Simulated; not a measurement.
## Li(110) slab, 3 layers: a soft mode frozen in

Which phase does Li(110) slab, 3 layers fall into along its unstable mode, and how much energy does it gain?

Program: an electronic-structure code. Level of theory: DFT PBE, scalar-relativistic, plane waves, PAW; PAW set soft_1. Results are calculated unless marked as measured.

### 1. Starting point

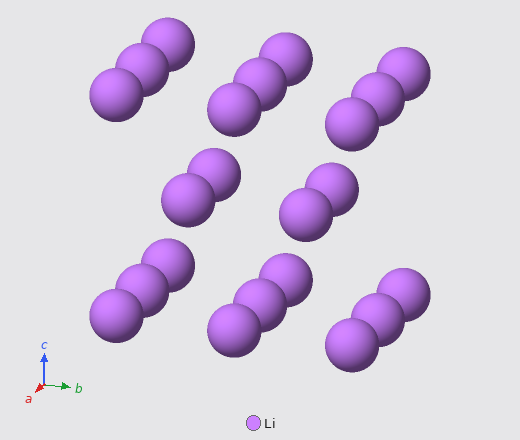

The starting structure, seen slightly off an axis (lithium purple). 2×2×1 cells are drawn. Some periodic images of atoms are drawn too.

The cell holds 3 atoms: 3 Li. Its edges and angles: a = 3.035 Å, b = 3.035 Å, c = 33.671 Å, α = 90.0°, β = 90.0°, γ = 65.2°. Vacuum lies along c.

### 2. Phonons on a q mesh

The cell comes from relaxations at this level that are not shown. Stability and thermal properties need the whole zone. Linear response on a 4×4×1 q mesh gives force constants as far as a supercell of that size would.

File input.yaml:

```yaml
crystal:
  lattice:
    - [1.6343058381, 2.5576591677, 0.0]
    - [-1.6343058381, 2.5576591677, 0.0]
    - [0.0, 0.0, 33.6711858045]
  atoms:
    - { symbol: Li, position: [0.0, 0.0, 0.196106582] }
    - { symbol: Li, position: [0.5, 0.5, 0.266334695] }
    - { symbol: Li, position: [0.0, 0.0, 0.336562808] }
  periodic: [true, true, false]
kpoints:
  mp_grid: { grid: [16, 16, 1] }
hamiltonian:
  xc: pbe
  pseudopotentials: { kind: paw, paw: { folder: soft_1 } }
scf:
  occupations: { method: methfessel_paxton, width: 0.2 }
output:
  eigenvalues: true
phonons:
  method: dfpt
  qmesh: [4, 4, 1]
  temperatures: { t_max: 1000, t_step: 50 }
  qpath:
    path: [[0.0, 0.0, 0.0], [0.5, 0.5, 0.0], [0.64792454, 0.35207546, 0.0]]
    npoints: 10
```

The run is started by

```
$ dft run input.yaml --threads 4 --pin off --max-ram 16384MiB --backend cpu --events-out ev --progress --plain --runs-dir out
```

Numbers of over 12 decimals in the logs are rounded to 6 here.

The program printed:

```text
Warning: crystal.symmetry: narrowed to the stabiliser of the run's FFT grids — unitary ops 8 → 4. A phonons.method: dfpt run fills in the rows of the dynamical matrix that it does not solve by its symmetry operations, which is exact only for operations that map its FFT grids onto themselves: filled in by any other, the frequencies could depend on the order in which like atoms are typed, or, by more than the grids' own error, on where the crystal sits among the grids' points. Excluded: 4 operations. The run can therefore solve more perturbations, solve them on more k-points, or both, and cost more. [rest of the remark cut]
Engine: dft, aarch64-unknown-linux-gnu
Pseudopotentials: kind: paw
Pseudopotential: Li, paw, valence charge 3, recommended cutoff 420 eV (normal), soft_1/Li.paw
Functional definition: PBE
  parameter kappa = 0.804
  parameter beta = 0.066725
  exchange = pbe_x(kappa = kappa, mu = beta*pi^2/3)
  correlation = pbe_c(beta = beta)
Crystal: 3 atoms, lattice volume = 281.491 Å³
Basis set: ecut = 420 eV, 5449 PW (Γ), exchange–correlation on 48×48×480 points (8 copies of the dense FFT grid, shifted against one another)
Bands: 9, of which v1, the nominal top of the filled ones, is band 5 counted from 1 (4 counted from 0)
Symmetry: 8 space group operations
k-points: 73 of 256 (irreducible under 4 space group operations)
Non-local potential: Li, projectors of the file, l = 0: 3, l = 1: 2, l = 2: 1
PAW form: soft (Blöchl's): semilocal exchange-correlation on the pseudo side does not see the compensation charge
PAW one-centre angular grid: Li, 110 points (default); XC on 96 Gauss nodes
Initial density: superposition of atomic densities (neutral atoms: chi_scale 0, normalization atom)
Initial wavefunctions: pseudopotential atomic-orbital guess
Functional: x = pbe(κ = 0.804, μ = 0.219515), c = pbe(β = 0.066725)
SCF iter   1: F=—  HF=-614.294418 eV  |F-HF|=—  |Δ(HF+E_count)|=         —  Δρ=8.88e-3  dr2=4.13e0  ethr=3.10e-3  ⟨swp⟩=10.8  Hψ=7764  notcnv=0
preconditioner: auto → LDOS  [metal: Δε(μ)=0.064 eV  Ē_g=4.833 eV  σ=0.200 eV  W_gap=0.27  n_scr=16 (ndim 8)  ℏωp=3.8 eV  f_vac=0.669  D(μ)=1.00/eV (n_scr^D=8)  β→1.0]
SCF iter   2: F=—  HF=-614.314923 eV  |F-HF|=—  |Δ(HF+E_count)|=   2.05e-2  S|Δr|=    0.00e0  Δρ=1.13e-2  dr2=7.05e0  ethr=3.10e-3  ⟨swp⟩=6.2  Hψ=8342  notcnv=0
automatic band count: the SCF goes on with 13 bands, as 9 were too few: they end inside the smearing window of the response
SCF iter   3: F=—  HF=-613.577659 eV  |F-HF|=—  |Δ(HF+E_count)|=   7.37e-1  S|Δr|=    0.00e0  Δρ=3.11e-3  dr2=3.20e-1  ethr=3.10e-3  ⟨swp⟩=2.8  Hψ=2154  notcnv=0  defer=172
SCF iter   4: F=—  HF=-613.550637 eV  |F-HF|=—  |Δ(HF+E_count)|=   2.70e-2  S|Δr|=    0.00e0  Δρ=9.15e-4  dr2=1.43e-2  ethr=3.10e-3  ⟨swp⟩=2.5  Hψ=1446  notcnv=0  defer=171
SCF iter   5: F=—  HF=-613.548798 eV  |F-HF|=—  |Δ(HF+E_count)|=   1.84e-3  S|Δr|=    0.00e0  Δρ=3.28e-4  dr2=1.89e-3  ethr=1.59e-4  ⟨swp⟩=1.1  Hψ=1105  notcnv=0  defer=170
SCF iter   6: F=—  HF=-613.548719 eV  |F-HF|=—  |Δ(HF+E_count)|=   7.87e-5  S|Δr|=    0.00e0  Δρ=1.82e-4  dr2=9.80e-4  ethr=2.10e-5  ⟨swp⟩=1.1  Hψ=791  notcnv=0  defer=170
SCF iter   7: F=—  HF=-613.548515 eV  |F-HF|=—  |Δ(HF+E_count)|=   2.04e-4  S|Δr|=    0.00e0  Δρ=6.93e-5  dr2=9.88e-5  ethr=1.09e-5  ⟨swp⟩=1.1  Hψ=783  notcnv=0  defer=170
SCF iter   8: F=—  HF=-613.548505 eV  |F-HF|=—  |Δ(HF+E_count)|=   1.00e-5  S|Δr|=    0.00e0  Δρ=1.04e-5  dr2=5.85e-6  ethr=1.10e-6  ⟨swp⟩=1.7  Hψ=862  notcnv=0  defer=170
SCF iter   9: F=—  HF=-613.548504 eV  |F-HF|=—  |Δ(HF+E_count)|=   7.35e-7  S|Δr|=    0.00e0  Δρ=1.88e-6  dr2=1.57e-7  ethr=6.50e-8  ⟨swp⟩=1.5  Hψ=835  notcnv=0  defer=170
SCF iter  10: F=—  HF=-613.548503 eV  |F-HF|=—  |Δ(HF+E_count)|=   1.56e-6  S|Δr|=    0.00e0  Δρ=2.41e-7  dr2=1.10e-9  ethr=1.74e-9  ⟨swp⟩=1.7  Hψ=1010  notcnv=0  defer=170
SCF iter  11: F=—  HF=-613.548503 eV  |F-HF|=—  |Δ(HF+E_count)|=  2.24e-10  S|Δr|=    0.00e0  Δρ=5.07e-8  dr2=2.27e-11  ethr=1.22e-11  ⟨swp⟩=1.8  Hψ=892  notcnv=0  defer=170
SCF iter  12: F=-613.548503 eV  HF=-613.548503 eV  |F-HF|=1.32e-11  |Δ(HF+E_count)|=  4.64e-11  S|Δr|=    0.00e0  Δρ=6.85e-9  dr2=2.30e-13  ethr=1.00e-12  ⟨swp⟩=18.2  Hψ=8904  notcnv=0
the search or the solves at the SCF's close seem to have found levels that the self-consistency loop had missed (the run counts 1). By its estimate they hold under 1e-12 electrons; where the run keeps them, the occupations were computed again with them
SCF 1 converged in 12 iterations: F = -613.548503 eV  dr2 = 2.30e-13
  greatest PAW one-centre occupation: 1.000 electrons in one spin orbital (limit 2), on the Li atom at site 2 (counted from 0), in its partial waves of l = 0
phonons: the bands overlap, so this run is a metal and interpolates without the dipole-dipole term. If the crystal is really an insulator or semiconductor, its LO-TO splitting is missing
NSCF: frozen V_eff on 73 k-points
WARN: eigensolver did not converge in 11 slots of this pass, the one above among them; of largest residual over every band (k=55): 1 band(s) unlocked (lowest unlocked band 12, counted from 0; max residual 6.93e-3 eV among the unlocked bands, 6.93e-3 eV over every band); of lowest unlocked band (k=29): band 12
NSCF: frozen V_eff on 73 k-points
DFPT response loops at q = (0, 0, 0) (fractional): preconditioner auto → none (partly filled bands, converged f_vac=0.690); β = 0.50; Broyden in place of MSR1
NSCF: frozen V_eff on 512 k-points
DFPT response loops at q = (0, 0.25, 0) (fractional): mixed as the last ones told, above
NSCF: frozen V_eff on 260 k-points
DFPT response loops at q = (0, -0.5, 0) (fractional): mixed as the last ones told, above
NSCF: frozen V_eff on 272 k-points
DFPT response loops at q = (0.25, 0.25, 0) (fractional): mixed as the last ones told, above
NSCF: frozen V_eff on 512 k-points
DFPT response loops at q = (0.25, -0.5, 0) (fractional): mixed as the last ones told, above
NSCF: frozen V_eff on 272 k-points
DFPT response loops at q = (0.25, -0.25, 0) (fractional): mixed as the last ones told, above
NSCF: frozen V_eff on 146 k-points
DFPT response loops at q = (-0.5, -0.5, 0) (fractional): mixed as the last ones told, above
SCF converged after 12 iterations
Stability not checked: this state was not tested for a lower state beside it, because cold or Methfessel-Paxton smearing, or corrected tetrahedra, fill the levels in a way that the test cannot read (fill_not_monotonic; see scf.lower_state_search)
Free energy (F): -613.548503 eV
Harris-Foulkes:  -613.548503 eV  (|F-HF|=1.32e-11)
Internal energy: -613.548519 eV  (E = F + TS)
E sigma→0 (E₀):  -613.548507 eV
Entropy (-TS):   0.000017 eV (0.006 meV/atom)
Fermi energy:    -3.339997 eV
--- Per-component energies (eV) ---
  E_band       = -314.576349
  E_kinetic    = 46.510021
  E_local      = -5797.809694  (includes V_loc(G=0)·N_el)
  E_nonlocal   = -59.453765
  E_hartree    = 2789.549633
  E_xc         = -24.119734
  E_vxc        = -31.093444  (∫ρ·V_xc dr)
  E_paw        = -71.987735  (= ΣΔE_a)
  E_vpaw       = -51.829489  (= ΣTr[D̂ρ^β])
  E_aug_tail   = 0.000773  (compensation charges beyond the density's cutoff)
  E_ewald      = 2503.761981
  E_smearing   = 0.000017  (= −TS)
  E_closure    = 0.000000  (closes the sum)
  Σ components = -613.548503   (vs F -613.548503, Δ=0.00e0)
--- Band table (eV; the first three rows and the last of 73) ---
  k-point 0: bands = [... 1 lower, -50.2633, -49.8178, -6.6472, -5.6154, -3.9860, -2.9990, -0.4404 (-0.4487°), -0.1957 (-0.2245°), ... 4 higher]
  k-point 1: bands = [... 1 lower, -50.2629, -49.8174, -6.5899, -5.5572, -3.9220, -2.9226, -0.3725 (-0.3803°), -0.1196 (-0.1482°), ... 4 higher]
  k-point 2: bands = [... 1 lower, -50.2619, -49.8164, -6.4178, -5.3832, -3.7320, -2.6935, -0.1720 (-0.1787°), 0.1086 (0.0806°), ... 4 higher]
  k-point 72: bands = [... 1 lower, -50.2504, -49.8048, -3.2560, -2.0567, -0.5347, 0.0404, 0.2102, 1.5580, ... 4 higher]
  ° read free of the cell's end (the report's vacuum.weakly_bound_levels)
--- Phonons (Γ-DFPT): 9 representative perturbations + reference (Σ response iterations 30) ---
  ASR residual: 1.648e-6 → 0.000e0 eV/Å²; symmetrization residual: 2.301e-7 eV/Å²
  The last average, over the group as it would stand without the narrowing to the FFT grids, took up to 1.853e-7 eV/Å² of the zone centre's force constants
  ASR residual per site (eV/Å²): 1.60e-6 1.65e-6 1.43e-6
  Γ frequencies (cm⁻¹): -59.99 -34.84 0.00 0.00 0.00 106.52 175.51 181.80 301.74
--- Phonons (arbitrary-q DFPT): 7 irreducible q on the 4×4×1 mesh ---
  q = [0.0000, 0.0000, 0.0000] (star 1, of the zone-centre solve; hermiticity 2.97e-7, symmetrization 9.44e-14, taken by the last average 1.20e-7): -59.99 -34.84 -0.00 0.00 0.00 106.52 175.51 181.80 301.74
  q = [0.0000, 0.2500, 0.0000] (star 4, 9 solved perturbations on 256 of 256 k-point pairs: no pair is spared here; hermiticity 3.48e-7, symmetrization 2.48e-9, taken by the last average 2.49e-7): 61.38 80.24 119.06 123.45 158.94 208.63 224.06 272.01 297.48
  q = [0.0000, -0.5000, 0.0000] (star 2, 9 solved perturbations on 130 of 256 k-point pairs; hermiticity 3.51e-7, symmetrization 2.27e-9, taken by the last average 1.34e-7): 93.48 121.54 153.10 192.19 201.28 241.46 299.66 314.82 317.07
  q = [0.2500, 0.2500, 0.0000] (star 2, 9 solved perturbations on 136 of 256 k-point pairs; hermiticity 3.11e-7, symmetrization 2.29e-9, taken by the last average 3.51e-7): -45.71 128.77 170.87 172.24 200.79 219.01 231.88 246.18 309.64
  q = [0.2500, -0.5000, 0.0000] (star 4, 9 solved perturbations on 256 of 256 k-point pairs: no pair is spared here; hermiticity 2.99e-7, symmetrization 1.39e-9, taken by the last average 8.99e-8): 102.38 118.49 219.08 230.29 249.86 286.93 292.97 305.16 312.49
  q = [0.2500, -0.2500, 0.0000] (star 2, 9 solved perturbations on 136 of 256 k-point pairs; hermiticity 3.27e-7, symmetrization 1.36e-9, taken by the last average 1.08e-7): 113.34 172.74 212.48 217.12 242.74 243.18 244.49 301.89 306.68
  q = [-0.5000, -0.5000, 0.0000] (star 1, 9 solved perturbations on 73 of 256 k-point pairs; hermiticity 2.72e-7, symmetrization 1.68e-9, taken by the last average 1.50e-7): -51.37 171.70 182.12 226.00 294.16 305.04 318.46 319.64 323.83
  sum rule: each row above includes the acoustic sum rule's correction from the zone centre's row sums; it moved no ω² by more than (0.25 cm⁻¹)²
  mesh force constants: q→R imaginary residual 2.73e-18; ASR residual 1.648e-6 → 0.000e0 eV/Å²; symmetrization residual 8.882e-16 eV/Å²
  interpolated dispersion: 21 rows × 9 modes
  density of states and harmonic sums: on the 24×24×1 q-mesh, interpolated from the force constants of a 4×4×1 supercell (no non-analytic term)
  largest difference from the sums on the solved wave vectors: F 6.49e-2 eV, S 8.46e-5 and C_V 1.99e-5 eV/K
  zero-point energy: 0.112363 eV/cell   skipped modes (ω ≤ 0): 51, of them read as no rigid motion or as one in doubt: 48 (2.656e-1 modes/cell left out, lowest -59.99 cm⁻¹)   left out of the sums: 3.01e-2 of the cell's modes: C_V's classical limit lies that fraction below 3 k_B per atom; for a crystal, a wire or a layer, F and S can be off by more, and a phonons.interpolated_qmesh denser along its periods is the remedy for the sampling
```

Wall time 8 min (4 threads of Arm Neoverse V1, shared host); peak memory 2 GiB; 31 min of CPU time.

Reading the cycles: dr2 is the Hartree energy of the density residual (eV), the measure of convergence; HF is the Harris–Foulkes estimate of the energy, which meets the free energy F at convergence.

Numbers from this step:

```
gap on the k-mesh                                       : 0 eV
sum-rule residual before enforcement                    : 1.65e-6 eV/Å²
lowest frequency on the path                            : -59.99 cm⁻¹
point group                                             : mmm
highest frequency on the path or at a solved wavevector : 323.8 cm⁻¹
area per atom                                           : 2.787 Å²
highest optical mode at the zone centre (no LO-TO term) : 301.7 cm⁻¹
lowest optical zone-centre mode                         : -59.99 cm⁻¹
lowest mode on the q mesh (acoustic modes at Γ apart)   : -59.99 cm⁻¹
```

Frequencies (cm⁻¹) solved at each irreducible wavevector; negative means imaginary. Frequencies by wavevector, by row:

| q in reciprocal lattice units | star | mode 1 | mode 2 | mode 3 | mode 4 | mode 5 | mode 6 | mode 7 | mode 8 | mode 9 |
| --- | --- | --- | --- | --- | --- | --- | --- | --- | --- | --- |
| 0 0 0 | 1 | -60 | -34.8 | 0 | 0 | 0 | 106.5 | 175.5 | 181.8 | 301.7 |
| 0 0.25 0 | 4 | 61.4 | 80.2 | 119.1 | 123.5 | 158.9 | 208.6 | 224.1 | 272 | 297.5 |
| 0 -0.5 0 | 2 | 93.5 | 121.5 | 153.1 | 192.2 | 201.3 | 241.5 | 299.7 | 314.8 | 317.1 |
| 0.25 0.25 0 | 2 | -45.7 | 128.8 | 170.9 | 172.2 | 200.8 | 219 | 231.9 | 246.2 | 309.6 |
| 0.25 -0.5 0 | 4 | 102.4 | 118.5 | 219.1 | 230.3 | 249.9 | 286.9 | 293 | 305.2 | 312.5 |
| 0.25 -0.25 0 | 2 | 113.3 | 172.7 | 212.5 | 217.1 | 242.7 | 243.2 | 244.5 | 301.9 | 306.7 |
| -0.5 -0.5 0 | 1 | -51.4 | 171.7 | 182.1 | 226 | 294.2 | 305 | 318.5 | 319.6 | 323.8 |

Interpolated from a 4×4×1 q mesh. The phonon branches at the labelled points (cm⁻¹):

```
point  branch 1  branch 2  branch 3  branch 4  branch 5  branch 6  branch 7  branch 8  branch 9
    Γ       -60       -35         0         0         0       106       176       182       302
    Y       -51       172       182       226       294       305       318       320       324
   C0       112       131       236       259       272       297       299       299       320
```

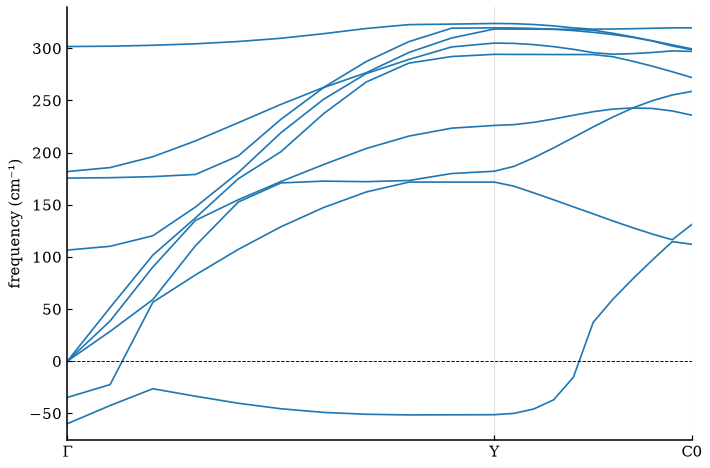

Phonon branches along the path.

Symmetry leaves 7 wavevectors to solve. The lowest mode among them, the acoustic zeros apart, lies at Γ and is imaginary, 60.0i cm⁻¹, so the energy falls along it.

### 3. The mode frozen in, largest atomic shift 0 Å

The mode followed lies at Γ with frequency 60.0i cm⁻¹, the softest among the wavevectors solved. At small amplitude the distorted cell has space group no. 38 by a symmetry search on the positions. The undistorted cell that holds it gives the zero of energy on the same k mesh.

Changes to input.yaml since step 2:

```diff
@@ -18,9 +18,4 @@
 output:
+  forces: true
+  stress: true
   eigenvalues: true
-phonons:
-  method: dfpt
-  qmesh: [4, 4, 1]
-  temperatures: { t_max: 1000, t_step: 50 }
-  qpath:
-    path: [[0.0, 0.0, 0.0], [0.5, 0.5, 0.0], [0.64792454, 0.35207546, 0.0]]
-    npoints: 10
```

The program printed:

```text
[...]
Crystal: 3 atoms, lattice volume = 281.491 Å³
Basis set: ecut = 420 eV, 5449 PW (Γ), exchange–correlation on 48×48×480 points (8 copies of the dense FFT grid, shifted against one another)
Bands: 9, of which v1, the nominal top of the filled ones, is band 5 counted from 1 (4 counted from 0)
Symmetry: 8 space group operations
[...]
k-points: 73 of 256
[...]
Internal energy: -613.548520 eV  (E = F + TS)
E sigma→0 (E₀):  -613.548507 eV
Entropy (-TS):   0.000017 eV (0.006 meV/atom)
Fermi energy:    -3.339986 eV
[...]
--- 2D stress c σ (N/m, compression-positive) ---
        0.000049       0.000000       0.000000
        0.000000       0.000101       0.000000
        0.000000       0.000000       0.000000
  P = ½ c Tr σ = 0.0001 N/m
--- Band table (eV; the first three rows and the last of 73) ---
[...]
[key lines of the parts left out:]
SCF converged after 10 iterations
Free energy (F): -613.548503 eV
```

Wall time 4.7 s (4 threads); peak memory 0.57 GiB.

This step gave:

- energy from the undistorted cell: 0 meV/atom

### 4. The mode frozen in, largest atomic shift 0.32 Å

The atoms are moved along the unstable eigenvector, the largest shift by 0.32 Å, with the cell fixed.

input.yaml, the sections that differ from step 3:

```yaml
crystal:
  lattice:
    - [1.6343058381, 2.5576591677, 0.0]
    - [-1.6343058381, 2.5576591677, 0.0]
    - [0.0, 0.0, 33.6711858045]
  atoms:
    - { symbol: Li, position: [0.0312786008, 0.0312786008, 0.196106582] }
    - { symbol: Li, position: [0.4374427985, 0.4374427985, 0.266334695] }
    - { symbol: Li, position: [0.0312786008, 0.0312786008, 0.336562808] }
  periodic: [true, true, false]
output:
  forces: true
  stress: true
  eigenvalues: true
  write_density: true
  write_potential: true
  elf: true
  volumetric_format: npy
# kpoints, hamiltonian, scf: as in step 3
```

The program printed:

```text
[...]
Crystal: 3 atoms, lattice volume = 281.491 Å³
Basis set: ecut = 420 eV, 5449 PW (Γ), exchange–correlation on 48×48×480 points (8 copies of the dense FFT grid, shifted against one another)
Bands: 9, of which v1, the nominal top of the filled ones, is band 5 counted from 1 (4 counted from 0)
Symmetry: 4 space group operations
[...]
k-points: 73 of 256 (time reversal used)
[...]
atom   2  Li    -0.00000000    -0.00893767     0.00000000
  atom   3  Li     0.00000000     0.00446861    -0.00541024
  max |Σ_I F_I| component: 4.48e-7 eV/Å
--- 2D stress c σ (N/m, compression-positive) ---
       -0.155538       0.000000       0.000000
        0.000000       0.203113       0.000000
        0.000000       0.000000       0.000000
  P = ½ c Tr σ = 0.0238 N/m
--- Band table (eV; the first three rows and the last of 73) ---
[...]
[key lines of the parts left out:]
SCF converged after 9 iterations
Free energy (F): -613.553133 eV
Fermi energy:    -3.340252 eV
```

Run time: 8.7 s. Hardware: 4 threads; peak memory 0.6 GiB; 33 s of CPU time.

This step gave:

- energy from the undistorted cell: -1.542 meV/atom

The energy, extrapolated to zero smearing, is -1.54 meV/atom against the undistorted cell.

### 5. Energy along the mode, all amplitudes (two of the runs are shown above)

An imaginary frequency means negative curvature, so the energy should fall and then rise again as anharmonic terms take over.

This step gave:

```yaml
depth_at_the_lowest_point_sampled: 1.542 meV/atom
largest_atomic_shift_at_that_point: 0.32 Å
```

The energy from the parent by largest atomic shift:

| largest atomic shift (Å) | energy from the parent (meV/atom) |
| --- | --- |
| 0.000 | 0 |
| 0.040 | -0.035 |
| 0.080 | -0.138 |
| 0.140 | -0.409 |
| 0.220 | -0.918 |
| 0.320 | -1.54 |
| 0.450 | -1.48 |
| 0.600 | 1.59 |

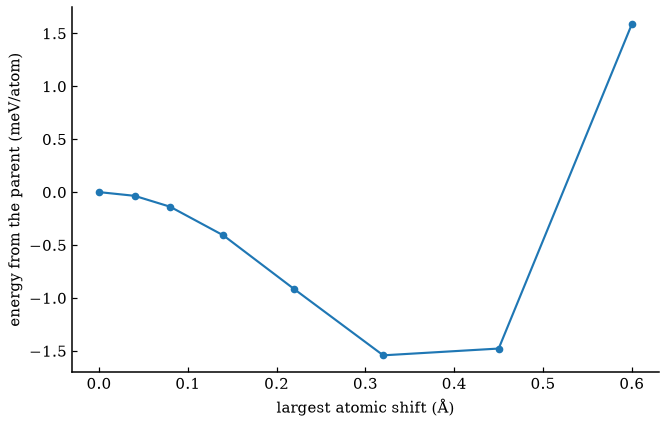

Energy from the parent, plotted against largest atomic shift.

Displacement at unit largest shift by atom:

```csv
atom,x (Å),y (Å),z (Å),size
Li1,0.00,0.50,0.00,0.50
Li2,0.00,-1.00,0.00,1.00
Li3,0.00,0.50,0.00,0.50
```

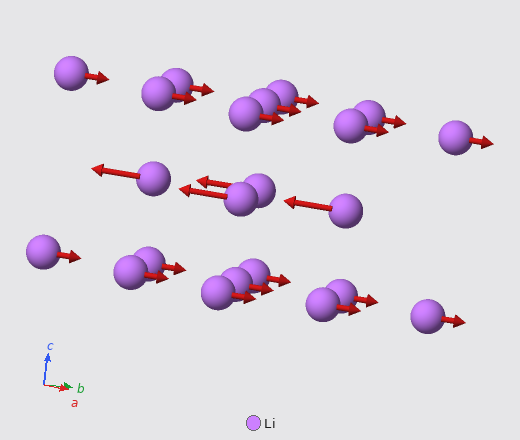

Displacement at unit largest shift as arrows, the longest 1 Å. 2×2×1 cells are drawn. Some periodic images of atoms are drawn too.

The lowest of the steps tried is at 0.32 Å, 1.54 meV/atom below the parent; the bottom of the well need not coincide with a step.

(Continued in part 2 of 2.)

[Logs are printed without paths, hosts, clocks, repeated set-up lines and the standing remarks that a program may print on its own settings, such as how far it seeks lower states.]

[Hosts, paths, dates, database ids (printed as entryN), source tags and the programs' standing remarks are cut or masked in the printed files.]
